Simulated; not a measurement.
**Single-point calculation, with input and output: Yb₃Pd₃C**

Yb₃Pd₃C (slab, 7 atoms in the cell), computed with DFT, PBE, plane waves, PAW.

The run did not end well.

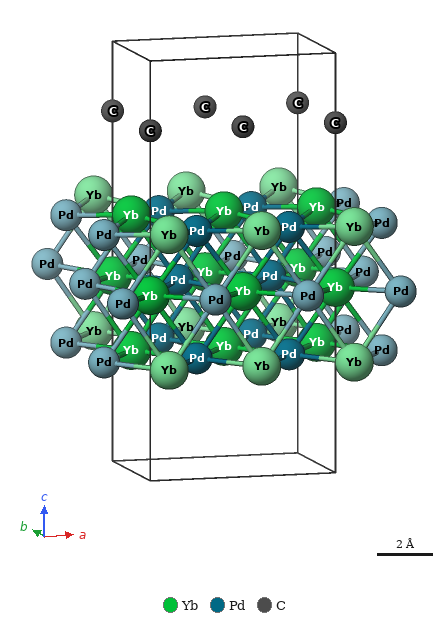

*The input geometry (ball-and-stick view of the 2 × 1 repeat of the cell, with the vacuum cut short, seen slightly off an axis; neighbours outside the cell are drawn fainter).*

### Input file
```yaml
crystal:
  lattice:
    - [3.5036509129, 0.0, 0.0]
    - [0.0, 4.9549106389, 0.0]
    - [0.0, 0.0, 23.9549106389]
  atoms:
    - { symbol: Yb, position: [0.0, 0.5, 0.3548333002] }
    - { symbol: Pd, position: [0.5, 0.0, 0.3548333002] }
    - { symbol: Yb, position: [0.0, 0.0, 0.4544208463] }
    - { symbol: Pd, position: [0.5, 0.5, 0.4603215463] }
    - { symbol: Yb, position: [0.0, 0.5, 0.5632126299] }
    - { symbol: Pd, position: [0.5, 0.0, 0.5504445427] }
    - { symbol: C, position: [0.0, 1.0, 0.7074907297] }
  symmetry: { detect: false }
basis:
  ecutwfc: 420
kpoints:
  mp_grid: { grid: [8, 6, 1] }
hamiltonian:
  xc: pbe
scf:
  occupations: { method: gaussian, width: 0.1 }
  mixing: { preconditioner: kerker_dos }
  eigensolver: { kind: davidson }
output:
  forces: true
  eigenvalues: true
efield:
  axis: 3
  dipole_correction: true
  ramp_width: 0.04
```

Run as:
```bash
dft run input.yaml --threads 4 --pin off --max-ram 10240MiB --backend cpu --events-out ev --progress --plain --runs-dir out
```

### The program's output
```
Engine: dft, x86_64-unknown-linux-gnu
Pseudopotentials: kind: paw
Pseudopotential: Yb, paw, valence charge 24, recommended cutoff 420 eV (normal), Yb.paw
Pseudopotential: Pd, paw, valence charge 18, recommended cutoff 420 eV (normal), Pd.paw
Pseudopotential: C, paw, valence charge 4, recommended cutoff 420 eV (normal), C.paw
Functional definition: PBE
  parameter kappa = 0.804
  parameter beta = 0.06672455060314922
  exchange = pbe_x(kappa = kappa, mu = beta*pi^2/3)
  correlation = pbe_c(beta = beta)
Crystal: 7 atoms, lattice volume = 415.864 Å³
Basis set: ecut = 420 eV, 8135 PW (Γ), exchange–correlation on 48×72×324 points (8 copies of the dense FFT grid, shifted against one another)
Bands: 78, of which v1, the nominal top of the filled ones, is band 65 counted from 1 (64 counted from 0)
Symmetry: 1 space group operations
k-points: 26 of 48 (time reversal used)
Non-local potential: Yb, projectors of the file, l = 0: 3, l = 1: 2, l = 2: 2, l = 3: 3
Non-local potential: Pd, projectors of the file, l = 0: 2, l = 1: 2, l = 2: 2, l = 3: 1
Non-local potential: C, projectors of the file, l = 0: 2, l = 1: 2, l = 2: 1
PAW form: soft (Blöchl's): semilocal exchange-correlation on the pseudo side does not see the compensation charge
PAW one-centre angular grid: Yb, 590 points (default); XC on 64 Gauss nodes
PAW one-centre angular grid: Pd, 590 points (default); XC on 64 Gauss nodes
PAW one-centre angular grid: C, 110 points (default); XC on 64 Gauss nodes
Initial density: superposition of atomic densities (neutral atoms: chi_scale 0, normalization atom), corrected by the library's trained network
Initial wavefunctions: pseudopotential atomic-orbital guess
Functional: x = pbe(κ = 0.804, μ = 0.2195149727645171), c = pbe(β = 0.06672455060314922)
SCF iter   1: F=—  HF=-62549.343490 eV  |F-HF|=—  |Δ(HF+E_count)|=         —  Δρ=1.85e-2  dr2=2.32e0  ethr=1.77e-3  p=-0.223 e·Å  D=-9.70e-2 V/Å  ΔV_dip=2.32 eV  dr2_dipole=4.74e-1  V_vac-E_F(+/−)=5.84/3.52 eV  ⟨swp⟩=10.4  Hψ=9009  notcnv=1
efield: sawtooth ramp at fractional position 0.0112 (placed from the atoms, in the widest stretch of the axis that holds none; the zero of the levels goes with the place), width 0.0400; the density the first Hamiltonian is built on has a dipole p = -0.223 e·Å; the dipole correction subtracts the counter field D = -9.70e-2 V/Å, which shifts the + side's vacuum level by +2.32 eV against the − side's; the planar-averaged density in the ramp window peaks in size at 1.1e-5 e/Å³
SCF iter   2: F=—  HF=-62558.267080 eV  |F-HF|=—  |Δ(HF+E_count)|=    8.92e0  Δρ=3.62e-1  dr2=9.10e2  ethr=1.77e-3  p=-0.223 e·Å  D=-9.71e-2 V/Å  ΔV_dip=2.33 eV  dr2_dipole=8.78e1  V_vac-E_F(+/−)=4.40/2.07 eV  ⟨swp⟩=5.1  Hψ=5865  notcnv=0  defer=5  κ⁻¹=1.0e0(r=1)
SCF iter   3: F=—  HF=-62550.912370 eV  |F-HF|=—  |Δ(HF+E_count)|=    7.35e0  Δρ=1.61e-1  dr2=2.45e2  ethr=1.77e-3  p=-0.223 e·Å  D=-9.70e-2 V/Å  ΔV_dip=2.32 eV  dr2_dipole=8.24e1  V_vac-E_F(+/−)=5.36/3.03 eV  ⟨swp⟩=4.0  Hψ=4817  notcnv=0  κ⁻¹=1.0e-1(r=2)
SCF iter   4: F=—  HF=-62549.460568 eV  |F-HF|=—  |Δ(HF+E_count)|=    1.45e0  Δρ=8.42e-2  dr2=4.50e1  ethr=1.77e-3  p=-0.223 e·Å  D=-9.70e-2 V/Å  ΔV_dip=2.32 eV  dr2_dipole=2.74e-1  V_vac-E_F(+/−)=5.67/3.35 eV  ⟨swp⟩=3.1  Hψ=4460  notcnv=0  κ⁻¹=1.0e-2(r=3)
SCF iter   5: F=—  HF=-62549.301002 eV  |F-HF|=—  |Δ(HF+E_count)|=   1.60e-1  Δρ=2.65e-2  dr2=7.09e0  ethr=1.77e-3  p=-0.223 e·Å  D=-9.71e-2 V/Å  ΔV_dip=2.32 eV  dr2_dipole=1.63e0  V_vac-E_F(+/−)=5.74/3.42 eV  ⟨swp⟩=2.9  Hψ=4039  notcnv=0  κ⁻¹=1.2e-5(r=4)
SCF iter   6: F=—  HF=-62549.340835 eV  |F-HF|=—  |Δ(HF+E_count)|=   3.98e-2  Δρ=4.69e-2  dr2=1.78e1  ethr=1.77e-3  p=-0.223 e·Å  D=-9.71e-2 V/Å  ΔV_dip=2.32 eV  dr2_dipole=2.60e0  V_vac-E_F(+/−)=5.72/3.40 eV  ⟨swp⟩=2.0  Hψ=3767  notcnv=0  κ⁻¹=4.1e-6(r=5)
SCF iter   7: F=—  HF=-62549.388749 eV  |F-HF|=—  |Δ(HF+E_count)|=   4.79e-2  Δρ=1.89e-2  dr2=2.87e0  ethr=1.77e-3  p=-0.223 e·Å  D=-9.71e-2 V/Å  ΔV_dip=2.33 eV  dr2_dipole=7.17e-1  V_vac-E_F(+/−)=5.87/3.55 eV  ⟨swp⟩=2.0  Hψ=3984  notcnv=0  κ⁻¹=3.7e-6(r=6)
SCF iter   8: F=—  HF=-62549.282781 eV  |F-HF|=—  |Δ(HF+E_count)|=   1.06e-1  Δρ=1.56e-2  dr2=1.19e0  ethr=1.77e-3  p=-0.223 e·Å  D=-9.71e-2 V/Å  ΔV_dip=2.33 eV  dr2_dipole=3.65e-3  V_vac-E_F(+/−)=5.83/3.50 eV  ⟨swp⟩=2.0  Hψ=3862  notcnv=0  κ⁻¹=3.1e-6(r=7)
SCF iter   9: F=—  HF=-62549.275130 eV  |F-HF|=—  |Δ(HF+E_count)|=   7.65e-3  Δρ=1.09e-2  dr2=6.37e-1  ethr=9.18e-4  p=-0.223 e·Å  D=-9.72e-2 V/Å  ΔV_dip=2.33 eV  dr2_dipole=5.83e-2  V_vac-E_F(+/−)=5.86/3.53 eV  ⟨swp⟩=2.0  Hψ=3771  notcnv=0  κ⁻¹=2.2e-6(r=8)
SCF iter  10: F=—  HF=-62549.280640 eV  |F-HF|=—  |Δ(HF+E_count)|=   5.51e-3  Δρ=2.51e-2  dr2=6.04e0  ethr=4.90e-4  p=-0.223 e·Å  D=-9.72e-2 V/Å  ΔV_dip=2.33 eV  dr2_dipole=1.44e0  V_vac-E_F(+/−)=5.80/3.47 eV  ⟨swp⟩=2.0  Hψ=3809  notcnv=0  κ⁻¹=1.7e-6(r=8)
SCF iter  11: F=—  HF=-62549.345155 eV  |F-HF|=—  |Δ(HF+E_count)|=   6.45e-2  Δρ=5.54e-2  dr2=2.59e1  ethr=4.90e-4  p=-0.223 e·Å  D=-9.72e-2 V/Å  ΔV_dip=2.33 eV  dr2_dipole=4.47e0  V_vac-E_F(+/−)=5.75/3.42 eV  ⟨swp⟩=2.0  Hψ=3817  notcnv=0  κ⁻¹=3.2e-6(r=8)
SCF iter  12: F=—  HF=-62549.358046 eV  |F-HF|=—  |Δ(HF+E_count)|=   1.29e-2  Δρ=5.63e-2  dr2=2.88e1  ethr=4.90e-4  p=-0.224 e·Å  D=-9.73e-2 V/Å  ΔV_dip=2.33 eV  dr2_dipole=6.04e0  V_vac-E_F(+/−)=5.74/3.41 eV  ⟨swp⟩=2.0  Hψ=3782  notcnv=0  κ⁻¹=1.9e-5(r=8)
SCF iter  13: F=—  HF=-62549.556221 eV  |F-HF|=—  |Δ(HF+E_count)|=   1.98e-1  Δρ=1.05e-1  dr2=9.94e1  ethr=4.90e-4  p=-0.223 e·Å  D=-9.72e-2 V/Å  ΔV_dip=2.33 eV  dr2_dipole=1.96e1  V_vac-E_F(+/−)=5.66/3.33 eV  ⟨swp⟩=2.0  Hψ=3885  notcnv=0  κ⁻¹=7.5e-6(r=8)
SCF iter  14: F=—  HF=-62550.190027 eV  |F-HF|=—  |Δ(HF+E_count)|=   6.34e-1  Δρ=1.72e-1  dr2=2.64e2  ethr=4.90e-4  p=-0.224 e·Å  D=-9.73e-2 V/Å  ΔV_dip=2.33 eV  dr2_dipole=5.15e1  V_vac-E_F(+/−)=5.54/3.21 eV  ⟨swp⟩=2.0  Hψ=3809  notcnv=0  κ⁻¹=1.6e-5(r=8)
SCF iter  15: F=—  HF=-62550.123943 eV  |F-HF|=—  |Δ(HF+E_count)|=   6.61e-2  Δρ=1.70e-1  dr2=2.56e2  ethr=4.90e-4  p=-0.224 e·Å  D=-9.73e-2 V/Å  ΔV_dip=2.33 eV  dr2_dipole=4.95e1  V_vac-E_F(+/−)=5.55/3.22 eV  ⟨swp⟩=2.0  Hψ=3813  notcnv=0  κ⁻¹=2.4e-5(r=8)
SCF iter  16: F=—  HF=-62550.116320 eV  |F-HF|=—  |Δ(HF+E_count)|=   7.62e-3  Δρ=1.71e-1  dr2=2.67e2  ethr=4.90e-4  p=-0.224 e·Å  D=-9.73e-2 V/Å  ΔV_dip=2.33 eV  dr2_dipole=5.41e1  V_vac-E_F(+/−)=5.53/3.20 eV  ⟨swp⟩=2.0  Hψ=3820  notcnv=0  κ⁻¹=2.5e-5(r=8)
SCF iter  17: F=—  HF=-62549.424719 eV  |F-HF|=—  |Δ(HF+E_count)|=   6.92e-1  Δρ=3.61e-2  dr2=7.90e0  ethr=4.90e-4  p=-0.223 e·Å  D=-9.70e-2 V/Å  ΔV_dip=2.32 eV  dr2_dipole=6.75e-1  V_vac-E_F(+/−)=5.78/3.45 eV  ⟨swp⟩=3.0  Hψ=4317  notcnv=0  κ⁻¹=1.0e-5(r=8)
SCF iter  18: F=—  HF=-62549.564128 eV  |F-HF|=—  |Δ(HF+E_count)|=   1.39e-1  Δρ=5.29e-2  dr2=2.46e1  ethr=4.90e-4  p=-0.223 e·Å  D=-9.70e-2 V/Å  ΔV_dip=2.32 eV  dr2_dipole=4.43e0  V_vac-E_F(+/−)=5.68/3.35 eV  ⟨swp⟩=2.0  Hψ=3940  notcnv=0  defer=1  κ⁻¹=3.1e-6(r=8)
SCF iter  19: F=—  HF=-62552.037980 eV  |F-HF|=—  |Δ(HF+E_count)|=    2.47e0  Δρ=2.51e-1  dr2=4.83e2  ethr=4.90e-4  p=-0.224 e·Å  D=-9.74e-2 V/Å  ΔV_dip=2.33 eV  dr2_dipole=6.91e1  V_vac-E_F(+/−)=5.14/2.81 eV  ⟨swp⟩=4.4  Hψ=4731  notcnv=0  defer=2  κ⁻¹=3.6e-6(r=8)
SCF iter  20: F=—  HF=-62551.838856 eV  |F-HF|=—  |Δ(HF+E_count)|=   1.99e-1  Δρ=2.43e-1  dr2=4.56e2  ethr=4.90e-4  p=-0.224 e·Å  D=-9.74e-2 V/Å  ΔV_dip=2.33 eV  dr2_dipole=6.58e1  V_vac-E_F(+/−)=5.18/2.85 eV  ⟨swp⟩=2.0  Hψ=3850  notcnv=0  κ⁻¹=4.9e-6(r=8)
SCF iter  21: F=—  HF=-62551.790244 eV  |F-HF|=—  |Δ(HF+E_count)|=   4.86e-2  Δρ=2.41e-1  dr2=4.51e2  ethr=4.90e-4  p=-0.224 e·Å  D=-9.73e-2 V/Å  ΔV_dip=2.33 eV  dr2_dipole=6.51e1  V_vac-E_F(+/−)=5.19/2.85 eV  ⟨swp⟩=2.0  Hψ=3799  notcnv=0  κ⁻¹=8.8e-6(r=8)
SCF iter  22: F=—  HF=-62549.293530 eV  |F-HF|=—  |Δ(HF+E_count)|=    2.50e0  Δρ=1.35e-2  dr2=1.17e0  ethr=4.90e-4  p=-0.223 e·Å  D=-9.71e-2 V/Å  ΔV_dip=2.33 eV  dr2_dipole=2.26e-1  V_vac-E_F(+/−)=5.87/3.54 eV  ⟨swp⟩=4.3  Hψ=4834  notcnv=0  κ⁻¹=3.8e-6(r=8)
SCF iter  23: F=—  HF=-62549.302464 eV  |F-HF|=—  |Δ(HF+E_count)|=   8.93e-3  Δρ=3.25e-2  dr2=8.66e0  ethr=4.90e-4  p=-0.223 e·Å  D=-9.72e-2 V/Å  ΔV_dip=2.33 eV  dr2_dipole=1.53e0  V_vac-E_F(+/−)=5.77/3.45 eV  ⟨swp⟩=2.2  Hψ=3918  notcnv=0  κ⁻¹=1.4e-6(r=8)
SCF iter  24: F=—  HF=-62549.403059 eV  |F-HF|=—  |Δ(HF+E_count)|=   1.01e-1  Δρ=5.44e-2  dr2=4.17e1  ethr=4.90e-4  p=-0.223 e·Å  D=-9.72e-2 V/Å  ΔV_dip=2.33 eV  dr2_dipole=1.60e1  V_vac-E_F(+/−)=5.69/3.36 eV  ⟨swp⟩=2.0  Hψ=3831  notcnv=0  κ⁻¹=8.8e-7(r=8)
SCF iter  25: F=—  HF=-62549.376039 eV  |F-HF|=—  |Δ(HF+E_count)|=   2.70e-2  Δρ=5.14e-2  dr2=3.67e1  ethr=4.90e-4  p=-0.223 e·Å  D=-9.72e-2 V/Å  ΔV_dip=2.33 eV  dr2_dipole=1.42e1  V_vac-E_F(+/−)=5.70/3.38 eV  ⟨swp⟩=2.0  Hψ=3881  notcnv=0  κ⁻¹=1.1e-6(r=8)
SCF iter  26: F=—  HF=-62550.110818 eV  |F-HF|=—  |Δ(HF+E_count)|=   7.35e-1  Δρ=1.33e-1  dr2=2.30e2  ethr=4.90e-4  p=-0.223 e·Å  D=-9.72e-2 V/Å  ΔV_dip=2.33 eV  dr2_dipole=9.10e1  V_vac-E_F(+/−)=5.49/3.16 eV  ⟨swp⟩=3.0  Hψ=3960  notcnv=0  κ⁻¹=8.3e-6(r=8)
SCF iter  27: F=—  HF=-62549.348086 eV  |F-HF|=—  |Δ(HF+E_count)|=   7.63e-1  Δρ=3.79e-2  dr2=1.79e1  ethr=4.90e-4  p=-0.223 e·Å  D=-9.71e-2 V/Å  ΔV_dip=2.33 eV  dr2_dipole=6.31e0  V_vac-E_F(+/−)=5.73/3.40 eV  ⟨swp⟩=2.8  Hψ=4010  notcnv=0  κ⁻¹=1.8e-5(r=8)
SCF iter  28: F=—  HF=-62549.342840 eV  |F-HF|=—  |Δ(HF+E_count)|=   5.25e-3  Δρ=3.67e-2  dr2=1.66e1  ethr=4.90e-4  p=-0.223 e·Å  D=-9.71e-2 V/Å  ΔV_dip=2.33 eV  dr2_dipole=5.55e0  V_vac-E_F(+/−)=5.73/3.41 eV  ⟨swp⟩=2.0  Hψ=3769  notcnv=0  κ⁻¹=5.2e-6(r=8)
SCF iter  29: F=—  HF=-62549.781178 eV  |F-HF|=—  |Δ(HF+E_count)|=   4.38e-1  Δρ=1.19e-1  dr2=1.80e2  ethr=4.90e-4  p=-0.223 e·Å  D=-9.72e-2 V/Å  ΔV_dip=2.33 eV  dr2_dipole=7.26e1  V_vac-E_F(+/−)=5.56/3.24 eV  ⟨swp⟩=2.1  Hψ=3904  notcnv=0  κ⁻¹=5.9e-6(r=8)
SCF iter  30: F=—  HF=-62549.626550 eV  |F-HF|=—  |Δ(HF+E_count)|=   1.55e-1  Δρ=1.14e-1  dr2=1.44e2  ethr=4.90e-4  p=-0.223 e·Å  D=-9.71e-2 V/Å  ΔV_dip=2.33 eV  dr2_dipole=5.56e1  V_vac-E_F(+/−)=5.61/3.28 eV  ⟨swp⟩=2.0  Hψ=3785  notcnv=0  κ⁻¹=1.5e-5(r=8)
SCF iter  31: F=—  HF=-62549.537950 eV  |F-HF|=—  |Δ(HF+E_count)|=   8.86e-2  Δρ=9.30e-2  dr2=9.57e1  ethr=4.90e-4  p=-0.223 e·Å  D=-9.71e-2 V/Å  ΔV_dip=2.33 eV  dr2_dipole=3.68e1  V_vac-E_F(+/−)=5.65/3.32 eV  ⟨swp⟩=2.0  Hψ=3805  notcnv=0  κ⁻¹=1.3e-5(r=8)
SCF iter  32: F=—  HF=-62549.347383 eV  |F-HF|=—  |Δ(HF+E_count)|=   1.91e-1  Δρ=4.16e-2  dr2=2.15e1  ethr=7.69e-7  p=-0.223 e·Å  D=-9.72e-2 V/Å  ΔV_dip=2.33 eV  dr2_dipole=8.40e0  V_vac-E_F(+/−)=5.74/3.41 eV  ⟨swp⟩=5.0  Hψ=7123  notcnv=0
Mixer restart at iter 32: flushing history
iteration 32: the SCF's residuals had fallen too slowly under its mixing. It goes on by minimising its free energy, and can end on another state than longer mixing would; under `scf.algorithm: density_mixing` no SCF does so, but by `scf.convergence.dm_fallback`
SCF iter  33: F=—  HF=-62549.664541 eV  |F-HF|=—  |Δ(HF+E_count)|=   3.17e-1  Δρ=2.58e-2  dr2=2.22e1  ethr=7.69e-7  p=-0.229 e·Å  D=-9.94e-2 V/Å  ΔV_dip=2.38 eV  dr2_dipole=7.97e0  V_vac-E_F(+/−)=5.97/3.59 eV  ⟨swp⟩=6.4  Hψ=8978  notcnv=0  defer=3
SCF iter  34: F=—  HF=-62549.255991 eV  |F-HF|=—  |Δ(HF+E_count)|=   4.09e-1  Δρ=6.12e-3  dr2=2.07e-1  ethr=7.69e-7  p=-0.202 e·Å  D=-8.79e-2 V/Å  ΔV_dip=2.11 eV  dr2_dipole=1.10e-2  V_vac-E_F(+/−)=5.69/3.59 eV  ⟨swp⟩=5.3  Hψ=7580  notcnv=0  defer=1
SCF iter  35: F=—  HF=-62549.245112 eV  |F-HF|=—  |Δ(HF+E_count)|=   1.09e-2  Δρ=5.46e-4  dr2=3.20e-3  ethr=7.69e-7  p=-0.206 e·Å  D=-8.97e-2 V/Å  ΔV_dip=2.15 eV  dr2_dipole=7.26e-5  V_vac-E_F(+/−)=5.70/3.55 eV  ⟨swp⟩=3.0  Hψ=3828  notcnv=0
iter 36 solved again at ethr=2.84e-8 eV; its pass at ethr=7.69e-7 eV (dr2=3.69e-5 eV) is discarded
SCF iter  36: F=—  HF=-62549.244971 eV  |F-HF|=—  |Δ(HF+E_count)|=   1.42e-4  Δρ=8.79e-5  dr2=3.99e-5  ethr=2.84e-8  p=-0.206 e·Å  D=-8.96e-2 V/Å  ΔV_dip=2.15 eV  dr2_dipole=1.16e-7  V_vac-E_F(+/−)=5.70/3.55 eV  ⟨swp⟩=4.0  Hψ=8076  notcnv=0
SCF iter  37: F=—  HF=-62549.244970 eV  |F-HF|=—  |Δ(HF+E_count)|=   8.05e-7  Δρ=1.95e-5  dr2=3.44e-6  ethr=2.84e-8  p=-0.206 e·Å  D=-8.95e-2 V/Å  ΔV_dip=2.14 eV  dr2_dipole=3.46e-7  V_vac-E_F(+/−)=5.70/3.56 eV  ⟨swp⟩=2.0  Hψ=3766  notcnv=0
```

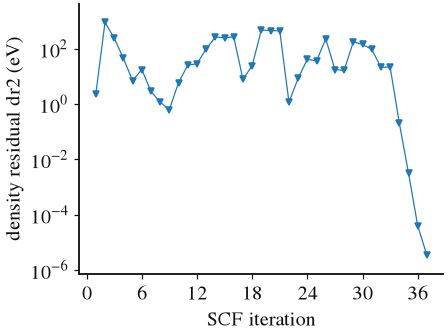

*Convergence of the self-consistent field: density residual dr2 against the SCF iteration.*

The run ended after 37 iterations.

```
Error: SIGTERM received: cancelled by the caller after 37 completed SCF iterations
```

### Outcome

```csv
quantity,value
outcome,stopped at the time limit
hardware,"4 threads of Intel Xeon (Sapphire Rapids), 16 GiB of memory available, shared host"
wall time,2.1 min (CPU time 8 min)
peak memory,2.2 GiB
```

### What went wrong

Settings chosen away from the usual ones: scf.mixing.preconditioner set to kerker_dos; crystal.symmetry set to {"detect": false}; scf.eigensolver.kind set to davidson. The run was cut off by its time limit, so the output is incomplete.
